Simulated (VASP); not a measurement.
# A slab model of F-SiC-F chair under F-SiC-H chair, AB, part 2 of 4

Wanted: how F-SiC-F chair under F-SiC-H chair, AB relaxes, and what it costs to take an electron out.

VASP 6.6.1; PBEsol with D3(BJ); plane waves and PAW (F, C, Si, H).

So far. Step 2 (Relaxing the slab): The run used up its steps with a largest force of 0.13 eV/Å at its last finished step, so it is continued.

### 3. Going on with the relaxation

The relaxation goes on from its last finished geometry.

File INCAR:

```
SYSTEM = Si2HC2F3
PREC = Normal
ENCUT = 520
EDIFF = 1E-05
NELM = 120
ISMEAR = -1
SIGMA = 0.05
LREAL = .FALSE.
ALGO = Fast
GGA = PS
IVDW = 12
NBANDS = 27
LORBIT = 11
LWAVE = .FALSE.
LCHARG = .FALSE.
KPAR = 4
LASPH = .TRUE.
IBRION = 2
NSW = 40
ISIF = 3
EDIFFG = -0.02
POTIM = 0.25
IDIPOL = 3
LDIPOL = .TRUE.
DIPOL = 0.5 0.5 0.498
LATTICE_CONSTRAINTS = .TRUE. .TRUE. .FALSE.
```

File POSCAR:

```
Si2HC2F3
1.0
    3.1132478166      0.0000000000      0.0000000000
   -1.5566239083      2.6961516975      0.0000000000
    0.0000000000      0.0000000000     27.5066666667
F C Si H
3 2 2 1
Direct
    0.6666666667      0.3333333333      0.3395511066
    0.3333333333      0.6666666667      0.4703433042
    0.6666666667      0.3333333333      0.6561307358
    0.6666666667      0.3333333333      0.3917286387
    0.0000000000      0.0000000000      0.5781729842
    0.3333333333      0.6666666667      0.4119287921
    0.6666666667      0.3333333333      0.5981708020
    0.0000000000      0.0000000000      0.5379775143
```

File KPOINTS:

```
Automatic mesh
0
Gamma
12 12 1
0 0 0
```

The projector-augmented-wave data sets are F, C, Si and H (PBE family, release 64).

The run is started by

```console
$ mpirun -np 4 vasp_std
```

Log:

```text
[banner, memory and clock lines left out]
running    4 mpi-ranks, on    1 nodes
 distrk:  each k-point on    1 cores,    4 groups
 distr:  one band on    1 cores,    1 groups

 POSCAR found type information on POSCAR F C SiH
 POSCAR found :  4 types and       8 ions
 [... a notice as in an earlier step ...]

 LDA part: xc-table for (Slater+PW92), standard interpolation
 POSCAR, INCAR and KPOINTS ok, starting setup
 FFT: planning ... GRIDC
 FFT: planning ... GRID_SOFT
 FFT: planning ... GRID
 WAVECAR not read
 entering main loop
       N       E                     dE             d eps       ncg     rms          rms(c)
DAV:   1     0.317384963171E+03    0.31738E+03   -0.16690E+04  1042   0.114E+03
DAV:   2    -0.156525943202E+02   -0.33304E+03   -0.32149E+03  1391   0.279E+02
DAV:   3    -0.532863585737E+02   -0.37634E+02   -0.37442E+02  1219   0.102E+02
DAV:   4    -0.540397155084E+02   -0.75336E+00   -0.75108E+00  1348   0.163E+01
DAV:   5    -0.540536121102E+02   -0.13897E-01   -0.13869E-01  1366   0.213E+00    0.149E+01
RMM:   6    -0.498864317072E+02    0.41672E+01   -0.87897E+00  1026   0.143E+01    0.710E+00
RMM:   7    -0.496498528873E+02    0.23658E+00   -0.27750E+00  1026   0.728E+00    0.303E+00
RMM:   8    -0.495593924085E+02    0.90460E-01   -0.18916E-01  1027   0.257E+00    0.878E-01
RMM:   9    -0.495596029105E+02   -0.21050E-03   -0.64099E-02  1032   0.139E+00    0.232E-01
RMM:  10    -0.495587370544E+02    0.86586E-03   -0.11314E-02  1086   0.573E-01    0.126E-01
RMM:  11    -0.495591838916E+02   -0.44684E-03   -0.25550E-03  1082   0.267E-01    0.929E-02
RMM:  12    -0.495592029674E+02   -0.19076E-04   -0.89243E-04  1056   0.157E-01    0.599E-02
RMM:  13    -0.495592049171E+02   -0.19497E-05   -0.25434E-04  1033   0.904E-02    0.228E-02
RMM:  14    -0.495593212994E+02   -0.11638E-03   -0.92625E-05   977   0.532E-02    0.111E-02
RMM:  15    -0.495593780446E+02   -0.56745E-04   -0.38702E-05   833   0.319E-02    0.540E-03
RMM:  16    -0.495594426732E+02   -0.64629E-04   -0.13130E-05   678   0.184E-02    0.488E-03
RMM:  17    -0.495594706708E+02   -0.27998E-04   -0.36313E-06   646   0.974E-03    0.255E-03
RMM:  18    -0.495595035438E+02   -0.32873E-04   -0.44126E-06   669   0.975E-03    0.220E-03
RMM:  19    -0.495595144381E+02   -0.10894E-04   -0.13395E-06   583   0.568E-03    0.125E-03
RMM:  20    -0.495595186590E+02   -0.42209E-05   -0.41120E-07   411   0.405E-03
   1 F= -.50162505E+02 E0= -.50159837E+02  d E =-.501625E+02
 curvature:   0.00 expect dE= 0.000E+00 dE for cont linesearch  0.000E+00
 trial: gam= 0.00000 g(F)=  0.166E-02 g(S)=  0.684E-04 ort = 0.000E+00 (trialstep = 0.100E+01)
 search vector abs. value=  0.173E-02
 bond charge predicted
       N       E                     dE             d eps       ncg     rms          rms(c)
DAV:   1    -0.495611071750E+02   -0.15927E-02   -0.15858E-01  1288   0.292E+00    0.148E-01
RMM:   2    -0.495613474058E+02   -0.24023E-03   -0.38777E-03  1031   0.404E-01    0.525E-02
RMM:   3    -0.495613620939E+02   -0.14688E-04   -0.33665E-04  1034   0.127E-01    0.398E-02
RMM:   4    -0.495613261230E+02    0.35971E-04   -0.73297E-05   934   0.532E-02    0.204E-02
RMM:   5    -0.495613542183E+02   -0.28095E-04   -0.20262E-05   700   0.290E-02    0.770E-03
RMM:   6    -0.495613607678E+02   -0.65494E-05   -0.47979E-06   652   0.142E-02
   2 F= -.50163846E+02 E0= -.50161158E+02  d E =-.134140E-02
[...]
3 F= -.50164412E+02 E0= -.50161704E+02  d E =-.190697E-02
[...]
4 F= -.50164530E+02 E0= -.50161942E+02  d E =-.118735E-03
[...]
5 F= -.50164605E+02 E0= -.50161958E+02  d E =-.193520E-03
[...]
6 F= -.50164694E+02 E0= -.50162054E+02  d E =-.888459E-04
 trial-energy change:   -0.000089  1 .order   -0.000087   -0.000127   -0.000047
 step:   1.8454(harm=  1.8454)  dis= 0.00104  next Energy=   -50.164707 (dE=-0.102E-03)
 bond charge predicted
       N       E                     dE             d eps       ncg     rms          rms(c)
DAV:   1    -0.495618699743E+02    0.18890E-03   -0.35707E-03  1197   0.456E-01    0.822E-02
RMM:   2    -0.495617630383E+02    0.10694E-03   -0.37118E-04  1024   0.117E-01    0.183E-02
RMM:   3    -0.495617611510E+02    0.18873E-05   -0.38103E-05   810   0.374E-02
   7 F= -.50164702E+02 E0= -.50162024E+02  d E =-.967367E-04
 curvature:  -1.18 expect dE=-0.138E-04 dE for cont linesearch -0.495E-07
 trial: gam= 0.00159 g(F)=  0.115E-04 g(S)=  0.225E-06 ort = 0.243E-05 (trialstep = 0.129E+01)
 search vector abs. value=  0.118E-04
 reached required accuracy - stopping structural energy minimisation
```

Wall time 45 s (4 MPI ranks of Intel Xeon 6975P-C (Granite Rapids), shared host); peak memory 1.2 GiB; 2.9 min of CPU time.

From OUTCAR (step 3):

```text
  LATTYP: Found a hexagonal cell.
 ALAT       =     3.1132478166
 C/A-ratio  =     8.8353604618

The static configuration has the point symmetry C_3v.

 Found     19 irreducible k-points:

   ENCUT  =  520.0 eV  38.22 Ry    6.18 a.u.   5.79  5.79 51.14*2*pi/ulx,y,z

   NELECT =      38.0000    total number of electrons

 Edisp (eV)   -0.60264

 dipolmoment           0.000000      0.000000      0.143063 electrons x Angstroem

 E-fermi :  -3.1242

 k-point     1 :       0.0000    0.0000    0.0000
  band No.  band energies     occupation
    ...
     16      -5.0617      2.00000
     17      -5.0617      2.00000
     18      -3.3357      1.97132
     19      -3.0721      0.52150
     20      -3.0721      0.52147
     21       0.7579      0.00000
     22       2.2210      0.00000
     23       2.3164      0.00000
     24       2.4145      0.00000
     25       2.4145      0.00000
    ...

 k-point     2 :       0.0833    0.0000    0.0000
  band No.  band energies     occupation
    ...
     16      -5.4617      2.00000
     17      -5.1629      2.00000
     18      -3.5948      1.99984
     19      -3.1975      1.62450
     20      -3.0748      0.54239
     21       0.9747      0.00000
     22       2.1443      0.00000
     23       2.4421      0.00000
     24       2.5310      0.00000
     25       2.7415      0.00000
    ...

 Edisp (eV)   -0.60294

  Total       0.00611     0.00611    -0.03114    -0.00000     0.00000     0.00000
  in kB       0.04241     0.04241    -0.21618    -0.00000     0.00000     0.00000
  external pressure =       -0.04 kB  Pullay stress =        0.00 kB

  energy-cutoff  :      520.00
  volume of cell :      230.79
      direct lattice vectors                 reciprocal lattice vectors
     3.112608977 -0.000000000  0.000000000     0.321273892  0.185487568  0.000000000
    -1.556304489  2.695598446  0.000000000     0.000000000  0.370975136  0.000000000
     0.000000000  0.000000000 27.506666667     0.000000000  0.000000000  0.036354823

 POSITION                                       TOTAL-FORCE (eV/Angst)
 -----------------------------------------------------------------------------------
      1.55630      0.89853      9.33438         0.000000     -0.000000     -0.002140
     -0.00000      1.79707     12.94312         0.000000     -0.000000     -0.002827
      1.55630      0.89853     18.05716         0.000000      0.000000      0.001546
      1.55630      0.89853     10.76943        -0.000000     -0.000000     -0.004077
      0.00000      0.00000     15.89928        -0.000000     -0.000000      0.010493
     -0.00000      1.79707     11.33303        -0.000000     -0.000000     -0.015824
      1.55630      0.89853     16.45988        -0.000000     -0.000000      0.005120
      0.00000      0.00000     14.79037        -0.000000     -0.000000      0.007709
 -----------------------------------------------------------------------------------
    total drift:                               -0.000017     -0.000029     -0.006065

  FREE ENERGIE OF THE ION-ELECTRON SYSTEM (eV)
  ---------------------------------------------------
  free  energy   TOTEN  =       -50.1647020021 eV

  energy  without entropy=      -50.1593461356  energy(sigma->0) =      -50.16202407

 reached required accuracy - stopping structural energy minimisation

 vacuum level on the upper side and lower side of the slab         5.579         2.450

 total charge
# of ion       s       p       d       tot
------------------------------------------
    1        1.749   4.308   0.000   6.057
    2        1.745   4.376   0.000   6.122
    3        1.746   4.379   0.000   6.125
    4        0.828   1.628   0.000   2.455
    5        0.836   1.729   0.000   2.565
    6        0.722   0.970   0.000   1.693
    7        0.706   0.958   0.000   1.664
    8        0.603   0.046   0.000   0.649
--------------------------------------------------
tot          8.935  18.395   0.000  27.330

[... 3 parts as in an earlier step ...]

[... 7 further parts left out ...]
```

The PAW data sets were made with PBE, which is usual practice but a small mismatch for other functionals. The run keeps the 6 symmetry operations of its start, so it cannot find a distortion of lower symmetry.

The steps of the relaxation:

```csv
step,energy less that of the first step (eV),largest force (eV/Å),pressure (GPa),volume (Å³)
1,0.0000,0.1244,0.22,230.89
2,-0.0013,0.0873,0.10,231.03
3,-0.0019,0.0950,-0.05,231.22
4,-0.0020,0.0921,-0.05,231.08
5,-0.0021,0.0312,-0.07,231.13
6,-0.0022,0.0219,-0.02,230.92
7,-0.0022,0.0158,0.00,230.79
```

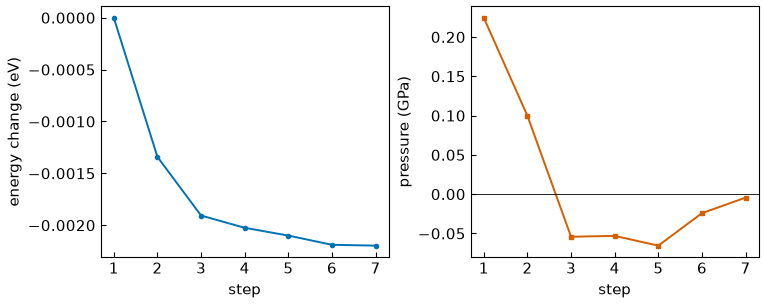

Energy and pressure along the relaxation.

```
cell as run  before  after  change
      a (Å)   3.113  3.113  -0.0 %
      b (Å)   3.113  3.113  -0.0 %
```

The relaxed structure:

```cif
data_structure
_symmetry_space_group_name_H-M 'P 1'
_symmetry_Int_Tables_number 1
_cell_length_a 3.1126
_cell_length_b 3.1126
_cell_length_c 27.5067
_cell_angle_alpha 90.000
_cell_angle_beta 90.000
_cell_angle_gamma 120.000
_cell_volume 230.79
loop_
_atom_site_label
_atom_site_type_symbol
_atom_site_fract_x
_atom_site_fract_y
_atom_site_fract_z
_atom_site_occupancy
F1 F 0.66667 0.33333 0.33935 1
F2 F 0.33333 0.66667 0.47054 1
F3 F 0.66667 0.33333 0.65646 1
C4 C 0.66667 0.33333 0.39152 1
C5 C 0.00000 0.00000 0.57802 1
Si6 Si 0.33333 0.66667 0.41201 1
Si7 Si 0.66667 0.33333 0.59840 1
H8 H 0.00000 0.00000 0.53770 1
```

Numbers from this step:

```
electronic cycles       : 46
electrons               : 38
free energy (TOTEN)     : -50.1647 eV
energy at zero smearing : -50.1620 eV
Fermi energy            : -3.124 eV
metallic                : yes
dipole moment           : 0, 0, 0.1431 e·Å
```

The run ended after 7 ionic steps, 0.002 eV below its first step, once forces and stress met EDIFFG = -0.02.

VASP counts the dipole in electrons times Å, so a positive number points the physical dipole along −c.

(Part 2 of 4 ends here.)

[Lines on the potential files, build, host, timing and source positions are cut from VASP's logs without a mark.]

[Logs are printed without paths, hosts, clocks, repeated set-up lines and the standing remarks that a program may print on its own settings, such as how far it seeks lower states.]

[Hosts, paths, dates, database ids (printed as entryN), source tags and the programs' standing remarks are cut or masked in the printed files.]

[Runs that stopped without an error message from VASP are left out.]

[In band tables of VASP the shares of atoms and orbitals are scaled to a sum of 1 inside the atoms' spheres.]
